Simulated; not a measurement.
## linear Rb chain under tension and compression

Wanted: energy, moment and open channels of the linear Rb chain from 12 % compression to 30 % stretch.

Main program and level: unnamed code; DFT PBE, plane waves, PAW; relaxation of a chain's period, in the first sound run; inputs show where later runs differ.

### 1. The starting structure

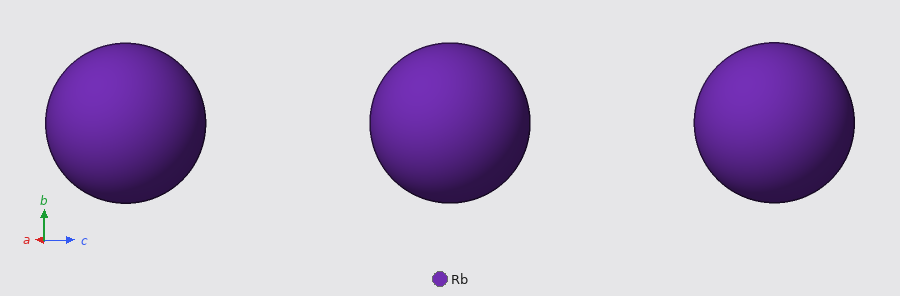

Start, viewed from the side, with the c axis across the page; rubidium purple. 1×1×2 cells are drawn. Some periodic images of atoms are drawn too.

The cell holds 1 atom: 1 Rb. Cell: a = 12.000 Å, b = 12.000 Å, c = 4.092 Å, α = 90.0°, β = 90.0°, γ = 90.0°. Vacuum lies along a and b. The structure's axis is c.

### 2. Relaxation of atoms and period

Band widths follow the bond lengths, so the chain is relaxed first. The atoms and the third cell vector are free; the box across stays fixed as vacuum. Moments are seeded so that a magnetic state can form if it lies lower. A Fermi-Dirac smearing is set since the result may be a metal. The pressure printed is a third of the stress's trace over the whole box, vacuum included; only the stress along the axis is relaxed.

Input file input.yaml:

```yaml
crystal:
  lattice:
    - [12.0, 0.0, 0.0]
    - [0.0, 12.0, 0.0]
    - [0.0, 0.0, 4.092]
  atoms:
    - { symbol: Rb, position: [0.5, 0.5, 0.0], spin: 0.5 }
magnetization:
  spin_polarized: true
kpoints:
  mp_grid: { grid: [1, 1, 20] }
scf:
  occupations: { method: fermi_dirac, width: 0.05 }
hamiltonian:
  xc: pbe
relax:
  cell: { fix: [a, b, alpha, beta, gamma] }
  max_steps: 60
```

On the command line:

```bash
$ dft run input.yaml --threads 8 --pin off --max-ram 16384MiB --backend cpu --events-out ev --progress --plain --runs-dir out
```

Numbers of over 12 decimals in the logs are rounded to 6 here.

The log of the run:

```text
Engine: dft, aarch64-unknown-linux-gnu
Pseudopotentials: kind: paw
Pseudopotential: Rb, paw, valence charge 9, recommended cutoff 420 eV (normal), Rb.paw
Functional definition: PBE
  parameter kappa = 0.804
  parameter beta = 0.066725
  exchange = pbe_x(kappa = kappa, mu = beta*pi^2/3)
  correlation = pbe_c(beta = beta)
Crystal: 1 atoms, lattice volume = 589.248 Å³
Basis set: ecut = 420 eV, 11477 PW (Γ), exchange–correlation on 162×162×60 points (8 copies of the dense FFT grid, shifted against one another)
Bands: 9, of which v1, the nominal top of the filled ones, is band 5 counted from 1 (4 counted from 0)
Symmetry: 16 space group operations
Space group: P4/mmm (ITA 123), of the structure as read, at distance tolerance 8.4e-5 Å
Magnetic group: BNS 123.339 (UNI 999), of the structure as read, at distance tolerance 8.4e-5 Å
k-points: 11 of 20
Non-local potential: Rb, projectors of the file, l = 0: 3, l = 1: 2, l = 2: 2
PAW form: soft (Blöchl's): semilocal exchange-correlation on the pseudo side does not see the compensation charge
PAW one-centre angular grid: Rb, 110 points (default); XC on 64 Gauss nodes
Initial density: superposition of atomic densities (neutral atoms: chi_scale 0, normalization atom)
Starting moments: Σ|m| = 0.5 μB on 1 of 1 site
Initial wavefunctions: pseudopotential atomic-orbital guess
Functional: x = pbe(κ = 0.804, μ = 0.219515), c = pbe(β = 0.066725)
iter 1 solved again at ethr=2.99e-4 eV; its pass at ethr=3.10e-3 eV (dr2=2.69e-2 eV) is discarded
SCF iter   1: F=—  HF=-3266.860723 eV  |F-HF|=—  |Δ(HF+E_count)|=         —  Δρ=3.75e-3 (↑3.75e-3 ↓3.02e-3)  dr2=3.14e-2  dr2_m=6.02e-2  M=0.039 μB ∫|m|=0.042 μB  β_m=0.30  ethr=2.99e-4  ⟨swp⟩=1.1  Hψ=2115  notcnv=0
eigensolver tolerance schedule calibrated: the retry pair's looser diagonalisation under-reported the residual by θ = 0.14 (0.14/decade); ethr = c·dr2/N_el runs at the constant in force after the calibration composes with the one it found (an armed cap, an earlier calibration), c = 5.0e-2
preconditioner: auto → LDOS  [metal: Δε(μ)=0.079 eV  Ē_g=2.337 eV  σ=0.050 eV  W_gap=0.38  n_scr=20 (ndim 8)  ℏωp=1.5 eV  f_vac=0.660  D(μ)=0.90/eV (n_scr^D=4)]
spin=Collinear: LDOS preconditioning applied to the charge; magnetization (m = ρ↑ − ρ↓) channel mixes plain (no charge-response kernel on spin).
SCF iter   2: F=—  HF=-3266.884408 eV  |F-HF|=—  |Δ(HF+E_count)|=   2.37e-2  Δρ=2.63e-3 (↑2.63e-3 ↓2.19e-3)  dr2=1.90e-2  dr2_m=3.03e-2  M=0.031 μB ∫|m|=0.034 μB  β_m=0.30  ethr=1.74e-4  ⟨swp⟩=3.2  Hψ=346  notcnv=0
SCF iter   3: F=—  HF=-3266.899061 eV  |F-HF|=—  |Δ(HF+E_count)|=   1.47e-2  Δρ=1.89e-3 (↑1.51e-3 ↓1.89e-3)  dr2=3.39e-3  dr2_m=1.53e-2  M=0.025 μB ∫|m|=0.026 μB  β_m=0.30  ethr=1.05e-4  ⟨swp⟩=3.3  Hψ=444  notcnv=0
SCF iter   4: F=—  HF=-3266.904549 eV  |F-HF|=—  |Δ(HF+E_count)|=   5.49e-3  Δρ=1.26e-3 (↑1.15e-3 ↓1.26e-3)  dr2=9.80e-4  dr2_m=7.75e-3  M=0.020 μB ∫|m|=0.021 μB  β_m=0.30  ethr=1.88e-5  ⟨swp⟩=2.7  Hψ=366  notcnv=0
SCF iter   5: F=—  HF=-3266.907466 eV  |F-HF|=—  |Δ(HF+E_count)|=   2.92e-3  Δρ=8.56e-4 (↑8.51e-4 ↓8.56e-4)  dr2=1.17e-4  dr2_m=3.92e-3  M=0.016 μB ∫|m|=0.017 μB  β_m=0.30  ethr=5.44e-6  ⟨swp⟩=2.5  Hψ=375  notcnv=0
SCF iter   6: F=—  HF=-3266.908892 eV  |F-HF|=—  |Δ(HF+E_count)|=   1.43e-3  Δρ=6.07e-4 (↑6.07e-4 ↓6.06e-4)  dr2=3.05e-6  dr2_m=1.99e-3  M=0.013 μB ∫|m|=0.013 μB  β_m=0.30  ethr=6.47e-7  ⟨swp⟩=2.2  Hψ=370  notcnv=0
SCF iter   7: F=—  HF=-3266.909577 eV  |F-HF|=—  |Δ(HF+E_count)|=   6.84e-4  Δρ=4.32e-4 (↑4.32e-4 ↓4.32e-4)  dr2=1.38e-6  dr2_m=1.01e-3  M=0.010 μB ∫|m|=0.011 μB  β_m=0.30  ethr=1.69e-8  ⟨swp⟩=2.5  Hψ=337  notcnv=0
SCF iter   8: F=—  HF=-3266.909927 eV  |F-HF|=—  |Δ(HF+E_count)|=   3.50e-4  Δρ=3.08e-4 (↑3.08e-4 ↓3.08e-4)  dr2=3.40e-8  dr2_m=5.14e-4  M=0.008 μB ∫|m|=0.009 μB  β_m=0.30  ethr=7.64e-9  ⟨swp⟩=3.0  Hψ=369  notcnv=0
Mixer restart at iter 8: flushing history
spin-set hold released at iteration 8 (site moments contracting): the magnetisation degrees of freedom join the quasi-Newton model from the next iteration; the mixer history was flushed
SCF iter   9: F=—  HF=-3266.910105 eV  |F-HF|=—  |Δ(HF+E_count)|=   1.79e-4  Δρ=2.20e-4 (↑2.20e-4 ↓2.20e-4)  dr2=2.05e-8  dr2_m=2.62e-4  M=0.007 μB ∫|m|=0.007 μB  β_m=0.65  ethr=1.89e-10  ⟨swp⟩=3.0  Hψ=400  notcnv=0
SCF iter  10: F=—  HF=-3266.910301 eV  |F-HF|=—  |Δ(HF+E_count)|=   1.95e-4  Δρ=5.67e-6 (↑5.60e-6 ↓5.67e-6)  dr2=1.44e-9  dr2_m=1.71e-7  M=0.002 μB ∫|m|=0.002 μB  β_m=0.82  ethr=1.14e-10  ⟨swp⟩=4.1  Hψ=502  notcnv=0
SCF iter  11: F=—  HF=-3266.910340 eV  |F-HF|=—  |Δ(HF+E_count)|=   3.93e-5  Δρ=2.95e-6 (↑2.95e-6 ↓2.76e-6)  dr2=5.92e-9  dr2_m=4.40e-8  M=0.001 μB ∫|m|=0.001 μB  β_m=0.91  ethr=8.00e-12  ⟨swp⟩=4.9  Hψ=597  notcnv=0
SCF iter  12: F=—  HF=-3266.910341 eV  |F-HF|=—  |Δ(HF+E_count)|=   8.73e-7  Δρ=5.66e-7 (↑5.09e-7 ↓5.66e-7)  dr2=6.84e-10  dr2_m=1.54e-9  M=0.000 μB ∫|m|=0.000 μB  β_m=0.94  ethr=8.00e-12  ⟨swp⟩=4.5  Hψ=578  notcnv=0
SCF iter  13: F=—  HF=-3266.910341 eV  |F-HF|=—  |Δ(HF+E_count)|=   2.73e-8  Δρ=1.34e-7 (↑1.11e-7 ↓1.34e-7)  dr2=9.50e-11  dr2_m=8.04e-11  M=0.000 μB ∫|m|=0.000 μB  β_m=0.97  ethr=3.79e-12  ⟨swp⟩=3.5  Hψ=448  notcnv=0
SCF iter  14: F=-3266.910341 eV  HF=-3266.910341 eV  |F-HF|=8.19e-12  |Δ(HF+E_count)|=   1.36e-9  Δρ=1.42e-8 (↑1.42e-8 ↓1.07e-8)  dr2=1.40e-12  dr2_m=6.80e-13  M=-0.000 μB ∫|m|=0.000 μB  ethr=1.00e-12  ⟨swp⟩=2.5  Hψ=398  notcnv=0
WARN: the starting moments were not kept: the SCF closed with an absolute magnetisation of 2.6e-6 μB, where they sum to 0.5 μB in size (1 site). That is at most 0.1 of that sum. Measured as dr2_m measures the in/out step, that magnetisation stands 2.1e-13 eV from none, at or under the dr2_threshold of 1.0e-7 eV: it is no larger than a step whose dr2_m would equal this threshold. The system may hold no moment; this SC [...]
SCF 1 converged in 14 iterations: F = -3266.910341 eV  dr2 = 1.40e-12
  greatest PAW one-centre occupation: 0.976 electrons in one spin orbital (limit 2), on the Rb atom at site 0 (counted from 0), in its partial waves of l = 0
relax step   1: F+E_penalty+E_count = -3266.91034088 eV  Δ(F+E_penalty+E_count) = +0.000e0 eV  max|allowed force component| = 0.000e0 eV/Å  Δτ_max = 0.0000 Å  P = +0.057 GPa  Ω = 589.248 Å³  fix = [a, b, alpha, beta, gamma]  reactions: a -0.013, b -0.013 GPa  (14 SCF iters, dr2 threshold 1.00e-7 eV, accepted)
Crystal: 1 atoms, lattice volume = 592.512 Å³
Basis set: ecut = 420 eV, 11557 PW (Γ), exchange–correlation on 162×162×60 points (8 copies of the dense FFT grid, shifted against one another)
[...]
iter 6 did not close the SCF: its close was put off for a magnetic moment that had not settled (scf_convergence_deferred on its scf_iter line)
SCF iter   6: F=-3266.937260 eV  HF=-3266.937260 eV  |F-HF|=1.16e-9  |Δ(HF+E_count)|=   1.92e-8  Δρ=2.15e-7 (↑2.15e-7 ↓1.49e-7)  dr2=1.02e-9  dr2_m=1.01e-10  M=-0.000 μB ∫|m|=0.000 μB  β_m=0.98  ethr=5.14e-10  ⟨swp⟩=2.3  Hψ=678  notcnv=0
SCF iter   7: F=-3266.937260 eV  HF=-3266.937260 eV  |F-HF|=5.64e-11  |Δ(HF+E_count)|=   1.54e-9  Δρ=2.82e-8 (↑2.01e-8 ↓2.82e-8)  dr2=2.06e-11  dr2_m=5.70e-13  M=-0.000 μB ∫|m|=0.000 μB  ethr=1.13e-11  ⟨swp⟩=1.0  Hψ=579  notcnv=0
the starting moments were not kept: the SCF closed with an absolute magnetisation of 2.2e-6 μB, where they sum to 0.5 μB in size (1 site). That is at most 0.1 of that sum. Measured as dr2_m measures the in/out step, that magnetisation stands 1.5e-13 eV from none, at or under the dr2_threshold of 8.3e-8 eV: it is no larger than a step whose dr2_m would equal this threshold.
SCF 3 converged in 7 iterations: F = -3266.937260 eV  dr2 = 2.06e-11
  greatest PAW one-centre occupation: 0.975 electrons in one spin orbital (limit 2), on the Rb atom at site 0 (counted from 0), in its partial waves of l = 0
relax step   3: F+E_penalty+E_count = -3266.93725986 eV  Δ(F+E_penalty+E_count) = -2.307e-2 eV  max|allowed force component| = 0.000e0 eV/Å  Δτ_max = 0.0000 Å  P = +0.018 GPa  Ω = 621.238 Å³  energy of the carried Pulay correction = -5.492e-6 eV  fix = [a, b, alpha, beta, gamma]  reactions: a -0.012, b -0.012 GPa  (7 SCF iters, dr2 threshold 8.31e-8 eV, accepted)
[...]
relax step   4: F+E_penalty+E_count = -3266.94403028 eV  Δ(F+E_penalty+E_count) = -6.770e-3 eV  max|allowed force component| = 0.000e0 eV/Å  Δτ_max = 0.0000 Å  P = -0.002 GPa  Ω = 643.750 Å³  energy of the carried Pulay correction = -9.225e-6 eV  fix = [a, b, alpha, beta, gamma]  reactions: a -0.012, b -0.012 GPa  (6 SCF iters, dr2 threshold 1.60e-8 eV, accepted)
[...]
relax step   5: F+E_penalty+E_count = -3266.94448606 eV  Δ(F+E_penalty+E_count) = -4.558e-4 eV  max|allowed force component| = 0.000e0 eV/Å  Δτ_max = 0.0000 Å  P = -0.007 GPa  Ω = 650.630 Å³  energy of the carried Pulay correction = -1.034e-5 eV  fix = [a, b, alpha, beta, gamma]  reactions: a -0.012, b -0.012 GPa  (7 SCF iters, accepted)
Basis set: ecut = 420 eV, 12767 PW (Γ), exchange–correlation on 162×162×64 points (8 copies of the dense FFT grid, shifted against one another)
Initial wavefunctions: pseudopotential atomic-orbital guess (no wavefunctions were taken with the density)
iter 1 solved again at ethr=1.24e-5 eV; its pass at ethr=3.10e-3 eV (dr2=1.12e-3 eV) is discarded
SCF iter   1: F=—  HF=-3266.944445 eV  |F-HF|=—  |Δ(HF+E_count)|=         —  Δρ=4.96e-6 (↑4.96e-6 ↓4.96e-6)  dr2=1.33e-7  dr2_m=1.35e-14  M=-0.000 μB ∫|m|=0.000 μB  β_m=0.30  ethr=1.24e-5  ⟨swp⟩=2.5  Hψ=2260  notcnv=0
eigensolver tolerance schedule: the retry pair's looser diagonalisation over-reported the residual by 8432.21 of it (diagonalisation noise at an unbounded share of the residual, at the tolerance the schedule requests for it); recorded, not acted on — ethr = c·dr2/N_el stays at c = 1.0e-1
preconditioner: auto → Resta (q_TF=auto, 1.337 Å⁻¹)  ε∞=1.5  [insulator: Δε(μ)=0.248 eV  Ē_g=2.160 eV  σ=0.050 eV  W_gap=0.50  n_scr=20 (ndim 8)  ℏωp=1.5 eV  f_vac=0.683  D(μ)=1.09/eV (n_scr^D=4)  ε∞_Penn≈1.5  vacuum switching on, ρ_ref=3.4e-4 e/Å³]
spin=Collinear: Resta preconditioning applied to the charge; magnetization (m = ρ↑ − ρ↓) channel mixes plain (no charge-response kernel on spin).
SCF iter   2: F=—  HF=-3266.944511 eV  |F-HF|=—  |Δ(HF+E_count)|=   6.63e-5  Δρ=2.43e-6 (↑2.43e-6 ↓2.43e-6)  dr2=1.40e-8  dr2_m=1.51e-14  M=-0.000 μB ∫|m|=0.000 μB  β_m=0.34  ethr=1.48e-9  ⟨swp⟩=3.0  Hψ=400  notcnv=0
SCF iter   3: F=—  HF=-3266.944512 eV  |F-HF|=—  |Δ(HF+E_count)|=   9.92e-7  Δρ=1.55e-6 (↑1.55e-6 ↓1.55e-6)  dr2=5.68e-9  dr2_m=7.62e-15  M=-0.000 μB ∫|m|=0.000 μB  β_m=0.62  ethr=1.56e-10  ⟨swp⟩=2.6  Hψ=249  notcnv=0
SCF iter   4: F=—  HF=-3266.944513 eV  |F-HF|=—  |Δ(HF+E_count)|=   6.16e-7  Δρ=5.56e-8 (↑5.55e-8 ↓5.56e-8)  dr2=8.77e-11  dr2_m=2.08e-15  M=0.000 μB ∫|m|=0.000 μB  β_m=0.73  ethr=6.31e-11  ⟨swp⟩=3.0  Hψ=314  notcnv=0
SCF iter   5: F=-3266.944513 eV  HF=-3266.944513 eV  |F-HF|=3.18e-10  |Δ(HF+E_count)|=   2.10e-7  Δρ=2.14e-8 (↑2.14e-8 ↓2.13e-8)  dr2=5.71e-12  dr2_m=2.71e-16  M=0.000 μB ∫|m|=0.000 μB  ethr=1.00e-12  ⟨swp⟩=7.8  Hψ=932  notcnv=0
the starting moments were not kept: the SCF closed with an absolute magnetisation of 1.2e-7 μB, where they sum to 0.5 μB in size (1 site). That is at most 0.1 of that sum. Measured as dr2_m measures the in/out step, that magnetisation stands 1.1e-15 eV from none, at or under the dr2_threshold of 1.0e-11 eV: it is no larger than a step whose dr2_m would equal this threshold.
SCF 6 converged in 5 iterations: F = -3266.944513 eV  dr2 = 5.71e-12
relax step   6: F+E_penalty+E_count = -3266.94451326 eV  Δ(F+E_penalty+E_count) = -2.719e-5 eV  max|allowed force component| = 0.000e0 eV/Å  Δτ_max = 0.0000 Å  P = -0.007 GPa  Ω = 650.630 Å³  fix = [a, b, alpha, beta, gamma]  reactions: a -0.012, b -0.012 GPa  stress off target by 2.81e-3 GPa on what of the cell is left free  SCF on the basis re-selected at this cell (its energy is not comparable with the rows above)  (5 SCF iters)
basis re-selected at this cell: Δ(F+E_penalty+E_count) = -2.719e-5 eV, ΔP = +0.000 GPa vs the last step (what re-selecting the basis moved, of the pressure what is left beyond the Pulay correction that the steps carried, after the strain that the cell walked since its last selection, with what the two solves' SCF thresholds leave and, on support functions, any second-order correction that the steps lacked; it is no measure of the basis error at this ecutwfc). The dense FFT grid was sized anew with the basis: this SCF ran on 81×81×32 points, the steps before it on 81×81×30, so part of this shift can come from that change (see relax.cell in the input reference). [rest of the remark cut]
SCF converged after 5 iterations
Magnetization: 0.0000 μB (4.5000 up, 4.5000 down)
Absolute magnetization: 0.0000 μB (∫|ρ↑−ρ↓|, with the PAW one-centre terms)
Spin contamination: 0.0000 ħ² per cell (⟨S²⟩ above its minimum at these occupations)
Per-site moments (μB) at R_I (Å): [(2.0588939126343456e-9, 1.863784)]
Free energy (F): -3266.944513 eV
Harris-Foulkes:  -3266.944513 eV  (|F-HF|=3.18e-10)
Internal energy: -3266.936370 eV  (E = F + TS)
E sigma→0 (E₀):  -3266.940442 eV
Entropy (-TS):   -0.008143 eV (-8.143 meV/atom)
Fermi energy:    -1.695148 eV
--- Per-component energies (eV) ---
  E_band       = -154.450384
  E_kinetic    = 190.033448
  E_local      = -1189.019117  (includes V_loc(G=0)·N_el)
  E_nonlocal   = 173.764879
  E_hartree    = 421.031263
  E_xc         = -128.621585
  E_vxc        = -134.314281  (∫ρ·V_xc dr)
  E_paw        = -2618.040796  (= ΣΔE_a)
  E_vpaw       = -36.977860  (= ΣTr[D̂ρ^β])
  E_aug_tail   = -0.000001  (compensation charges beyond the density's cutoff)
  E_ewald      = -116.084461
  E_smearing   = -0.008143  (= −TS)
  E_closure    = -0.000000  (closes the sum)
  Σ components = -3266.944513   (vs F -3266.944513, Δ=0.00e0)
--- Forces (eV/Å), atoms counted from 1 ---
  atom   1  Rb     0.00000000     0.00000000     0.00000000
  max |Σ_I F_I| component: 9.86e-32 eV/Å
--- Stress (GPa, compression-positive) ---
       -0.012232       0.000000       0.000000
        0.000000      -0.012232       0.000000
        0.000000       0.000000       0.002807
  P = ⅓ Tr σ = -0.0072 GPa (-0.072 kbar)
--- Relaxed structure (5 steps of the walk, 5 accepted, 1 SCFs on fresh bases) ---
  F+E_penalty+E_count = -3266.94451326 eV   max|allowed force component| = 0.000e0 eV/Å   (the final SCF, on the basis selected at the relaxed cell)
  cell:  # Å, volume = 650.6300 Å³
    - [12.0, 0.0, 0.0]
    - [0.0, 12.0, 0.0]
    - [0.0, 0.0, 4.518264]
  atoms:
    - { symbol: Rb, position: [0.5, 0.5, 0.0] }
```

It took 7.3 s on 8 threads of Arm Neoverse V2, shared host; peak memory 0.84 GiB; 51 s of CPU time.

Step by step:

| step | energy less that of the first step (eV) | largest force component (eV/Å) | pressure (GPa) | volume (Å³) |
| --- | --- | --- | --- | --- |
| 1 | 0.0000 | 0.0000 | 0.06 | 589.25 |
| 2 | -0.0039 | 0.0000 | 0.05 | 592.51 |
| 3 | -0.0269 | 0.0000 | 0.02 | 621.24 |
| 4 | -0.0337 | 0.0000 | 0.00 | 643.75 |
| 5 | -0.0341 | 0.0000 | -0.01 | 650.63 |
| 6* | -0.0342 | 0.0000 | -0.01 | 650.63 |

Relaxation steps marked * repeat the geometry before them on a plane-wave basis chosen anew for their cell, so energy and pressure can jump there.

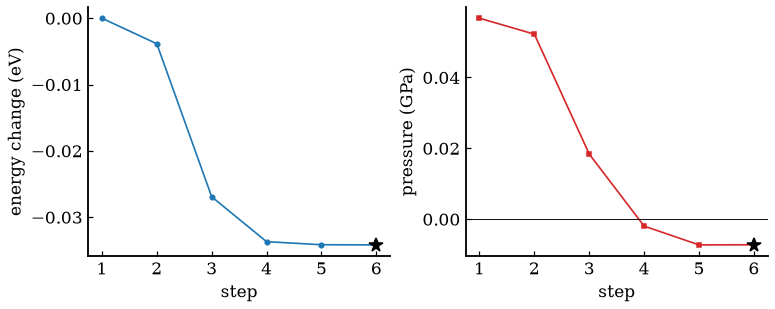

Energy and pressure along the relaxation. Stars mark steps on a basis chosen anew.

| cell as run | before | after | change |
| --- | --- | --- | --- |
| c (Å) | 4.092 | 4.518 | +10.4 % |

Final coordinates:

```xyz
1
Lattice="12.0000 0.0000 0.0000 0.0000 12.0000 0.0000 0.0000 0.0000 4.5183" Properties=species:S:1:pos:R:3
Rb    6.0000    6.0000    0.0000
```

This step gave:

```
energy at zero smearing    : -3266.9404 eV
cell length along the wire : 4.518 Å
```

The cell's length comes to 4.518 Å with no moment.

(Part 1 of 3 ends here.)

[Logs are printed without paths, hosts, clocks, repeated set-up lines and the standing remarks that a program may print on its own settings, such as how far it seeks lower states.]

[Hosts, paths, dates, database ids (printed as entryN), source tags and the programs' standing remarks are cut or masked in the printed files.]
